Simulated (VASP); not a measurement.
# Geometry relaxation of AlSi$_{2}$P (part 1 of 6)

The run: geometry relaxation of AlSi$_{2}$P (interface cell, 32 atoms in the cell). Method and program: Kohn-Sham DFT of a periodic cell, PBE, VASP PAW PBE potentials, recommended, no spin polarisation (VASP 6.6.1).

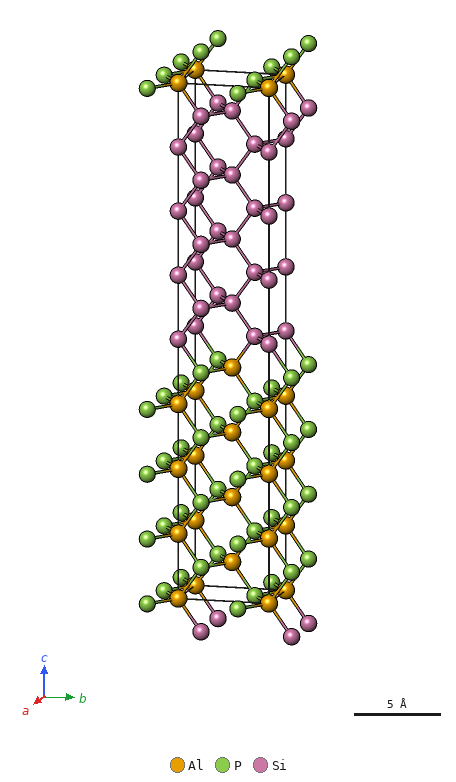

Fig. 1: The structure as given in the input (ball-and-stick view of the cell of the calculation, seen slightly off an axis; bonded neighbours outside the cell are drawn too). An atom can appear more than once, as a periodic image.

### INCAR
```
PREC     = Accurate       # precision mode
ENCUT    = 600            # plane-wave cutoff, eV
EDIFF    = 1E-6           # SCF threshold, eV
ISMEAR   = 0              # smearing method
SIGMA    = 0.05           # smearing width, eV
LREAL    = False          # projectors in reciprocal space
LASPH    = True           # aspherical terms in the spheres
NELM     = 80             # most SCF steps
ALGO     = Normal         # electronic algorithm
ISIF     = 3              # what is computed and relaxed
LWAVE    = False          # write WAVECAR
LCHARG   = False          # write CHGCAR
GGA      = PE             # functional
IBRION   = 2              # ionic algorithm
NSW      = 60             # ionic steps
EDIFFG   = -0.02          # ionic threshold
LATTICE_CONSTRAINTS= .FALSE. .FALSE. .TRUE.
KPAR     = 8
```

### KPOINTS
```
Automatic mesh
0
Gamma
  6 4 1
```

### POSCAR
```
AlSi2P
1.0
    3.8699723759      0.0000000000      0.0000000000
    0.0000000000      5.4729674200      0.0000000000
    0.0000000000      0.0000000000     30.7782601703
Al P Si
8 8 16
Direct
    0.0000000000      0.0000000000      0.0000000000
    0.5000000000      0.5000000000      0.0628686020
    0.0000000000      0.0000000000      0.1257372039
    0.5000000000      0.5000000000      0.1886058059
    0.0000000000      0.0000000000      0.2514744079
    0.5000000000      0.5000000000      0.3143430098
    0.0000000000      0.0000000000      0.3772116118
    0.5000000000      0.5000000000      0.4400802138
    0.0000000000      0.2500000000      0.0628686020
    0.5000000000      0.7500000000      0.0000000000
    0.0000000000      0.2500000000      0.1886058059
    0.5000000000      0.7500000000      0.1257372039
    0.0000000000      0.2500000000      0.3143430098
    0.5000000000      0.7500000000      0.2514744079
    0.0000000000      0.2500000000      0.4400802138
    0.5000000000      0.7500000000      0.3772116118
    0.0000000000      0.0000000000      0.5029488158
    0.5000000000      0.5000000000      0.5650802138
    0.0000000000      0.2500000000      0.5650802138
    0.5000000000      0.7500000000      0.5029488158
    0.0000000000      0.0000000000      0.6272116118
    0.5000000000      0.5000000000      0.6893430098
    0.0000000000      0.2500000000      0.6893430098
    0.5000000000      0.7500000000      0.6272116118
    0.0000000000      0.0000000000      0.7514744079
    0.5000000000      0.5000000000      0.8136058059
    0.0000000000      0.2500000000      0.8136058059
    0.5000000000      0.7500000000      0.7514744079
    0.0000000000      0.0000000000      0.8757372039
    0.5000000000      0.5000000000      0.9378686020
    0.0000000000      0.2500000000      0.9378686020
    0.5000000000      0.7500000000      0.8757372039
```

Run on 8 threads of Intel Xeon (Granite Rapids), 128 GiB of memory available, shared host.

Command:
```bash
cat potpaw_PBE.64/Al/POTCAR potpaw_PBE.64/P/POTCAR potpaw_PBE.64/Si/POTCAR > POTCAR
mpirun -np 8 vasp_std > vasp.out
```

### OSZICAR
```
N       E                     dE             d eps       ncg     rms          rms(c)
DAV:   1     0.423994051812E+03    0.42399E+03   -0.53141E+04  1944   0.146E+03
DAV:   2    -0.128088140456E+03   -0.55208E+03   -0.52472E+03  2372   0.199E+02
DAV:   3    -0.171748151205E+03   -0.43660E+02   -0.43098E+02  2360   0.518E+01
DAV:   4    -0.172925651473E+03   -0.11775E+01   -0.11705E+01  2352   0.101E+01
DAV:   5    -0.172966051829E+03   -0.40400E-01   -0.40342E-01  2416   0.183E+00    0.186E+01
DAV:   6    -0.169662289138E+03    0.33038E+01   -0.51834E+00  2232   0.461E+00    0.117E+01
DAV:   7    -0.168935990357E+03    0.72630E+00   -0.42900E+00  2320   0.449E+00    0.265E+00
DAV:   8    -0.168883308232E+03    0.52682E-01   -0.55507E-01  2216   0.171E+00    0.911E-01
DAV:   9    -0.168889123896E+03   -0.58157E-02   -0.22742E-02  2384   0.448E-01    0.355E-01
DAV:  10    -0.168889893880E+03   -0.76998E-03   -0.21244E-03  2320   0.134E-01    0.179E-01
DAV:  11    -0.168890993099E+03   -0.10992E-02   -0.16112E-03  2208   0.121E-01    0.642E-02
DAV:  12    -0.168890993156E+03   -0.56782E-07   -0.71275E-05  2344   0.288E-02    0.384E-02
DAV:  13    -0.168891024298E+03   -0.31142E-04   -0.31781E-05  2256   0.163E-02    0.205E-02
DAV:  14    -0.168891035240E+03   -0.10942E-04   -0.12695E-05  2184   0.109E-02    0.112E-02
DAV:  15    -0.168891037124E+03   -0.18843E-05   -0.11725E-06  1504   0.347E-03    0.317E-03
DAV:  16    -0.168891037640E+03   -0.51640E-06   -0.73098E-07  1280   0.243E-03
   1 F= -.16889104E+03 E0= -.16889104E+03  d E =-.168891E+03
       N       E                     dE             d eps       ncg     rms          rms(c)
DAV:   1    -0.169031685520E+03   -0.14065E+00   -0.44397E+00  2088   0.536E+00    0.143E+00
DAV:   2    -0.169014331562E+03    0.17354E-01   -0.31024E-01  2344   0.159E+00    0.753E-01
DAV:   3    -0.169000364267E+03    0.13967E-01   -0.21276E-02  2320   0.415E-01    0.427E-01
DAV:   4    -0.168994944208E+03    0.54201E-02   -0.13429E-02  2304   0.299E-01    0.120E-01
DAV:   5    -0.168994907997E+03    0.36211E-04   -0.19100E-03  2328   0.124E-01    0.944E-02
DAV:   6    -0.168994851015E+03    0.56982E-04   -0.20396E-04  2312   0.376E-02    0.575E-02
DAV:   7    -0.168994839204E+03    0.11811E-04   -0.44928E-05  2312   0.195E-02    0.169E-02
DAV:   8    -0.168994835850E+03    0.33549E-05   -0.89883E-06  2288   0.877E-03    0.840E-03
DAV:   9    -0.168994835573E+03    0.27681E-06   -0.11265E-06  1272   0.306E-03
   2 F= -.16899484E+03 E0= -.16899484E+03  d E =-.103798E+00
       N       E                     dE             d eps       ncg     rms          rms(c)
DAV:   1    -0.168995675007E+03   -0.83916E-03   -0.25205E-02  2103   0.404E-01    0.108E-01
DAV:   2    -0.168995583320E+03    0.91687E-04   -0.17645E-03  2344   0.120E-01    0.553E-02
DAV:   3    -0.168995507593E+03    0.75727E-04   -0.12517E-04  2318   0.317E-02    0.300E-02
DAV:   4    -0.168995486250E+03    0.21342E-04   -0.67930E-05  2312   0.212E-02    0.982E-03
DAV:   5    -0.168995488262E+03   -0.20121E-05   -0.91578E-06  2288   0.867E-03    0.679E-03
DAV:   6    -0.168995489180E+03   -0.91782E-06   -0.10008E-06  1264   0.283E-03
   3 F= -.16899549E+03 E0= -.16899549E+03  d E =-.104452E+00
       N       E                     dE             d eps       ncg     rms          rms(c)
DAV:   1    -0.169018277139E+03   -0.22789E-01   -0.11847E+00  1962   0.277E+00    0.611E-01
DAV:   2    -0.169026409284E+03   -0.81321E-02   -0.93987E-02  2336   0.830E-01    0.217E-01
DAV:   3    -0.169025876587E+03    0.53270E-03   -0.23634E-03  2360   0.158E-01    0.154E-01
DAV:   4    -0.169025629948E+03    0.24664E-03   -0.11427E-03  2320   0.875E-02    0.726E-02
DAV:   5    -0.169025660644E+03   -0.30696E-04   -0.29911E-04  2312   0.440E-02    0.349E-02
DAV:   6    -0.169025666079E+03   -0.54353E-05   -0.26482E-05  2288   0.132E-02    0.212E-02
DAV:   7    -0.169025660492E+03    0.55871E-05   -0.97978E-06  2192   0.911E-03    0.116E-02
DAV:   8    -0.169025660077E+03    0.41509E-06   -0.10429E-05  2272   0.763E-03    0.451E-03
DAV:   9    -0.169025660127E+03   -0.50190E-07   -0.15998E-06  1384   0.334E-03
   4 F= -.16902566E+03 E0= -.16902566E+03  d E =-.301709E-01
       N       E                     dE             d eps       ncg     rms          rms(c)
DAV:   1    -0.169026680907E+03   -0.10208E-02   -0.11150E-01  1967   0.850E-01    0.189E-01
DAV:   2    -0.169027453568E+03   -0.77266E-03   -0.89316E-03  2336   0.255E-01    0.669E-02
DAV:   3    -0.169027402000E+03    0.51568E-04   -0.22277E-04  2352   0.487E-02    0.485E-02
DAV:   4    -0.169027378627E+03    0.23374E-04   -0.10967E-04  2312   0.271E-02    0.227E-02
DAV:   5    -0.169027381603E+03   -0.29760E-05   -0.28390E-05  2312   0.136E-02    0.111E-02
DAV:   6    -0.169027382094E+03   -0.49101E-06   -0.23191E-06  1544   0.411E-03
   5 F= -.16902738E+03 E0= -.16902738E+03  d E =-.318929E-01
       N       E                     dE             d eps       ncg     rms          rms(c)
DAV:   1    -0.169038631430E+03   -0.11250E-01   -0.17310E-01  1944   0.116E+00    0.188E-01
DAV:   2    -0.169039340969E+03   -0.70954E-03   -0.91720E-03  2384   0.284E-01    0.969E-02
DAV:   3    -0.169039324603E+03    0.16366E-04   -0.38595E-04  2343   0.601E-02    0.710E-02
DAV:   4    -0.169039302070E+03    0.22534E-04   -0.61310E-05  2368   0.219E-02    0.404E-02
DAV:   5    -0.169039300893E+03    0.11768E-05   -0.42325E-05  2400   0.175E-02    0.139E-02
DAV:   6    -0.169039300759E+03    0.13358E-06   -0.81586E-06  2272   0.772E-03
   6 F= -.16903930E+03 E0= -.16903930E+03  d E =-.119187E-01
       N       E                     dE             d eps       ncg     rms          rms(c)
DAV:   1    -0.169048705321E+03   -0.94044E-02   -0.15564E+00  1944   0.348E+00    0.560E-01
DAV:   2    -0.169055067333E+03   -0.63620E-02   -0.82328E-02  2384   0.852E-01    0.292E-01
DAV:   3    -0.169054925774E+03    0.14156E-03   -0.35492E-03  2336   0.182E-01    0.213E-01
DAV:   4    -0.169054727667E+03    0.19811E-03   -0.55311E-04  2368   0.659E-02    0.122E-01
DAV:   5    -0.169054721870E+03    0.57966E-05   -0.39031E-04  2384   0.532E-02    0.421E-02
DAV:   6    -0.169054720484E+03    0.13857E-05   -0.75578E-05  2304   0.235E-02    0.293E-02
DAV:   7    -0.169054718317E+03    0.21678E-05   -0.10299E-05  2368   0.794E-03    0.161E-02
DAV:   8    -0.169054717481E+03    0.83502E-06   -0.23444E-06  1512   0.442E-03
   7 F= -.16905472E+03 E0= -.16905472E+03  d E =-.273354E-01
       N       E                     dE             d eps       ncg     rms          rms(c)
DAV:   1    -0.169062962392E+03   -0.82441E-02   -0.25188E-01  1944   0.135E+00    0.267E-01
DAV:   2    -0.169064036042E+03   -0.10737E-02   -0.14732E-02  2352   0.385E-01    0.128E-01
DAV:   3    -0.169064004969E+03    0.31073E-04   -0.13121E-03  2328   0.103E-01    0.877E-02
DAV:   4    -0.169063961544E+03    0.43425E-04   -0.11887E-04  2384   0.315E-02    0.532E-02
DAV:   5    -0.169063953210E+03    0.83338E-05   -0.10355E-04  2320   0.270E-02    0.165E-02
DAV:   6    -0.169063956009E+03   -0.27988E-05   -0.20098E-05  2328   0.117E-02    0.133E-02
DAV:   7    -0.169063955687E+03    0.32208E-06   -0.81716E-07  1344   0.344E-03
   8 F= -.16906396E+03 E0= -.16906396E+03  d E =-.923821E-02
       N       E                     dE             d eps       ncg     rms          rms(c)
DAV:   1    -0.169066528036E+03   -0.25720E-02   -0.38645E-01  1944   0.167E+00    0.331E-01
DAV:   2    -0.169068183857E+03   -0.16558E-02   -0.22677E-02  2352   0.477E-01    0.157E-01
DAV:   3    -0.169068131976E+03    0.51881E-04   -0.19789E-03  2344   0.126E-01    0.109E-01
DAV:   4    -0.169068064531E+03    0.67446E-04   -0.18282E-04  2368   0.390E-02    0.662E-02
DAV:   5    -0.169068050452E+03    0.14079E-04   -0.15906E-04  2336   0.335E-02    0.203E-02
DAV:   6    -0.169068054577E+03   -0.41255E-05   -0.31102E-05  2344   0.145E-02    0.163E-02
DAV:   7    -0.169068054058E+03    0.51931E-06   -0.11774E-06  1432   0.423E-03
   9 F= -.16906805E+03 E0= -.16906805E+03  d E =-.133366E-01
       N       E                     dE             d eps       ncg     rms          rms(c)
DAV:   1    -0.169071169355E+03   -0.31148E-02   -0.99751E-02  1960   0.822E-01    0.161E-01
DAV:   2    -0.169071668975E+03   -0.49962E-03   -0.61985E-03  2352   0.230E-01    0.771E-02
DAV:   3    -0.169071646045E+03    0.22931E-04   -0.27943E-04  2328   0.503E-02    0.535E-02
DAV:   4    -0.169071626327E+03    0.19718E-04   -0.44777E-05  2352   0.183E-02    0.321E-02
DAV:   5    -0.169071622095E+03    0.42319E-05   -0.29155E-05  2392   0.137E-02    0.112E-02
DAV:   6    -0.169071622187E+03   -0.91528E-07   -0.42948E-06  1880   0.566E-03
  10 F= -.16907162E+03 E0= -.16907162E+03  d E =-.356813E-02
       N       E                     dE             d eps       ncg     rms          rms(c)
DAV:   1    -0.169072617977E+03   -0.99588E-03   -0.44134E-01  1944   0.173E+00    0.343E-01
DAV:   2    -0.169074842796E+03   -0.22248E-02   -0.27462E-02  2360   0.483E-01    0.157E-01
DAV:   3    -0.169074741371E+03    0.10143E-03   -0.11985E-03  2336   0.105E-01    0.111E-01
DAV:   4    -0.169074660360E+03    0.81011E-04   -0.19333E-04  2360   0.379E-02    0.663E-02
DAV:   5    -0.169074645058E+03    0.15301E-04   -0.12429E-04  2392   0.284E-02    0.225E-02
DAV:   6    -0.169074646261E+03   -0.12024E-05   -0.19322E-05  2352   0.117E-02    0.181E-02
DAV:   7    -0.169074645076E+03    0.11851E-05   -0.35540E-06  1984   0.486E-03    0.913E-03
DAV:   8    -0.169074644435E+03    0.64041E-06   -0.20579E-06  1592   0.391E-03
  11 F= -.16907464E+03 E0= -.16907464E+03  d E =-.659038E-02
       N       E                     dE             d eps       ncg     rms          rms(c)
DAV:   1    -0.169077186745E+03   -0.25417E-02   -0.79534E-02  1944   0.736E-01    0.141E-01
DAV:   2    -0.169077602952E+03   -0.41621E-03   -0.46129E-03  2336   0.198E-01    0.652E-02
DAV:   3    -0.169077581369E+03    0.21583E-04   -0.12202E-04  2400   0.360E-02    0.460E-02
DAV:   4    -0.169077564884E+03    0.16485E-04   -0.61053E-05  2312   0.210E-02    0.217E-02
DAV:   5    -0.169077567148E+03   -0.22643E-05   -0.19771E-05  2360   0.111E-02    0.916E-03
DAV:   6    -0.169077567059E+03    0.88603E-07   -0.11352E-06  1272   0.318E-03
  12 F= -.16907757E+03 E0= -.16907757E+03  d E =-.292262E-02
       N       E                     dE             d eps       ncg     rms          rms(c)
DAV:   1    -0.169078856388E+03   -0.12892E-02   -0.71693E-01  1944   0.221E+00    0.425E-01
DAV:   2    -0.169082612866E+03   -0.37565E-02   -0.41688E-02  2328   0.596E-01    0.193E-01
DAV:   3    -0.169082416109E+03    0.19676E-03   -0.10886E-03  2408   0.108E-01    0.137E-01
DAV:   4    -0.169082264963E+03    0.15115E-03   -0.55169E-04  2312   0.629E-02    0.642E-02
DAV:   5    -0.169082283443E+03   -0.18480E-04   -0.17561E-04  2392   0.332E-02    0.275E-02
DAV:   6    -0.169082282434E+03    0.10094E-05   -0.11692E-05  2296   0.946E-03    0.161E-02
DAV:   7    -0.169082279915E+03    0.25181E-05   -0.66885E-06  2160   0.660E-03    0.688E-03
DAV:   8    -0.169082279933E+03   -0.17557E-07   -0.38393E-06  1656   0.473E-03
  13 F= -.16908228E+03 E0= -.16908228E+03  d E =-.763550E-02
       N       E                     dE             d eps       ncg     rms          rms(c)
DAV:   1    -0.169086153025E+03   -0.38731E-02   -0.16698E-01  1944   0.108E+00    0.191E-01
DAV:   2    -0.169086869485E+03   -0.71646E-03   -0.91347E-03  2344   0.279E-01    0.954E-02
DAV:   3    -0.169086815558E+03    0.53926E-04   -0.24050E-04  2392   0.507E-02    0.670E-02
DAV:   4    -0.169086773696E+03    0.41862E-04   -0.13891E-04  2288   0.318E-02    0.248E-02
DAV:   5    -0.169086775590E+03   -0.18944E-05   -0.33849E-05  2344   0.154E-02    0.125E-02
DAV:   6    -0.169086774788E+03    0.80290E-06   -0.23210E-06  1400   0.468E-03
  14 F= -.16908677E+03 E0= -.16908677E+03  d E =-.449485E-02
       N       E                     dE             d eps       ncg     rms          rms(c)
DAV:   1    -0.169087947155E+03   -0.11716E-02   -0.47535E-01  1944   0.182E+00    0.322E-01
DAV:   2    -0.169090007149E+03   -0.20600E-02   -0.26111E-02  2352   0.471E-01    0.161E-01
DAV:   3    -0.169089856593E+03    0.15056E-03   -0.68318E-04  2392   0.855E-02    0.113E-01
DAV:   4    -0.169089741534E+03    0.11506E-03   -0.39840E-04  2288   0.538E-02    0.418E-02
DAV:   5    -0.169089749130E+03   -0.75961E-05   -0.96973E-05  2344   0.260E-02    0.212E-02
DAV:   6    -0.169089747558E+03    0.15721E-05   -0.76360E-06  2256   0.792E-03    0.122E-02
DAV:   7    -0.169089746115E+03    0.14434E-05   -0.50146E-06  2064   0.552E-03    0.421E-03
DAV:   8    -0.169089745969E+03    0.14551E-06   -0.11031E-06  1328   0.283E-03
  15 F= -.16908975E+03 E0= -.16908975E+03  d E =-.746604E-02
       N       E                     dE             d eps       ncg     rms          rms(c)
DAV:   1    -0.169091962450E+03   -0.22163E-02   -0.96783E-02  1952   0.812E-01    0.154E-01
DAV:   2    -0.169092427724E+03   -0.46527E-03   -0.53484E-03  2296   0.213E-01    0.746E-02
DAV:   3    -0.169092394688E+03    0.33035E-04   -0.11437E-04  2408   0.359E-02    0.523E-02
DAV:   4    -0.169092372245E+03    0.22443E-04   -0.13277E-04  2302   0.304E-02    0.187E-02
DAV:   5    -0.169092375847E+03   -0.36015E-05   -0.29611E-05  2304   0.141E-02    0.114E-02
DAV:   6    -0.169092375791E+03    0.55470E-07   -0.10225E-06  1280   0.315E-03
  16 F= -.16909238E+03 E0= -.16909238E+03  d E =-.262982E-02
       N       E                     dE             d eps       ncg     rms          rms(c)
DAV:   1    -0.169093680399E+03   -0.13046E-02   -0.73776E-01  1952   0.224E+00    0.429E-01
DAV:   2    -0.169097240055E+03   -0.35597E-02   -0.41032E-02  2295   0.590E-01    0.205E-01
DAV:   3    -0.169096984179E+03    0.25588E-03   -0.87389E-04  2400   0.993E-02    0.144E-01
DAV:   4    -0.169096803231E+03    0.18095E-03   -0.98119E-04  2304   0.828E-02    0.523E-02
DAV:   5    -0.169096827763E+03   -0.24532E-04   -0.22184E-04  2312   0.386E-02    0.317E-02
DAV:   6    -0.169096826311E+03    0.14520E-05   -0.93194E-06  2320   0.868E-03    0.225E-02
DAV:   7    -0.169096821605E+03    0.47056E-05   -0.15553E-05  2216   0.100E-02    0.538E-03
DAV:   8    -0.169096822615E+03   -0.10097E-05   -0.78178E-06  2046   0.642E-03    0.866E-03
DAV:   9    -0.169096822563E+03    0.52589E-07   -0.33626E-07  1253   0.171E-03
  17 F= -.16909682E+03 E0= -.16909682E+03  d E =-.707659E-02
       N       E                     dE             d eps       ncg     rms          rms(c)
DAV:   1    -0.169080972132E+03    0.15850E-01   -0.29447E+00  1952   0.448E+00    0.869E-01
DAV:   2    -0.169095032050E+03   -0.14060E-01   -0.16288E-01  2295   0.118E+00    0.406E-01
DAV:   3    -0.169093996037E+03    0.10360E-02   -0.34815E-03  2400   0.198E-01    0.283E-01
DAV:   4    -0.169093268016E+03    0.72802E-03   -0.37548E-03  2304   0.162E-01    0.105E-01
DAV:   5    -0.169093361742E+03   -0.93726E-04   -0.85542E-04  2320   0.758E-02    0.625E-02
DAV:   6    -0.169093354278E+03    0.74639E-05   -0.35081E-05  2344   0.169E-02    0.452E-02
DAV:   7    -0.169093336241E+03    0.18037E-04   -0.58314E-05  2288   0.194E-02    0.113E-02
DAV:   8    -0.169093339374E+03   -0.31332E-05   -0.28761E-05  2400   0.124E-02    0.164E-02
DAV:   9    -0.169093339124E+03    0.25023E-06   -0.11385E-06  1328   0.306E-03
  18 F= -.16909334E+03 E0= -.16909334E+03  d E =-.359315E-02
       N       E                     dE             d eps       ncg     rms          rms(c)
DAV:   1    -0.169091269741E+03    0.20696E-02   -0.14863E+00  1952   0.318E+00    0.614E-01
DAV:   2    -0.169098413718E+03   -0.71440E-02   -0.82416E-02  2303   0.836E-01    0.296E-01
DAV:   3    -0.169097889475E+03    0.52424E-03   -0.17557E-03  2392   0.140E-01    0.209E-01
DAV:   4    -0.169097495015E+03    0.39446E-03   -0.19784E-03  2302   0.117E-01    0.745E-02
DAV:   5    -0.169097538011E+03   -0.42996E-04   -0.44330E-04  2320   0.542E-02    0.448E-02
DAV:   6    -0.169097533016E+03    0.49950E-05   -0.18542E-05  2336   0.123E-02    0.327E-02
DAV:   7    -0.169097520196E+03    0.12821E-04   -0.31881E-05  2296   0.143E-02    0.841E-03
DAV:   8    -0.169097520400E+03   -0.20469E-06   -0.16209E-05  2296   0.911E-03    0.114E-02
DAV:   9    -0.169097520255E+03    0.14557E-06   -0.57828E-07  1269   0.222E-03
  19 F= -.16909752E+03 E0= -.16909752E+03  d E =-.777429E-02
       N       E                     dE             d eps       ncg     rms          rms(c)
DAV:   1    -0.169100431549E+03   -0.29111E-02   -0.17370E-01  1944   0.109E+00    0.199E-01
DAV:   2    -0.169101309314E+03   -0.87777E-03   -0.97673E-03  2320   0.286E-01    0.948E-02
```

The PBE cell relaxation behind this (32 atoms in its input) took 41 min of wall time on 8 MPI ranks of Intel Xeon 6975P-C (Granite Rapids). The machine was shared, so the time is rough.
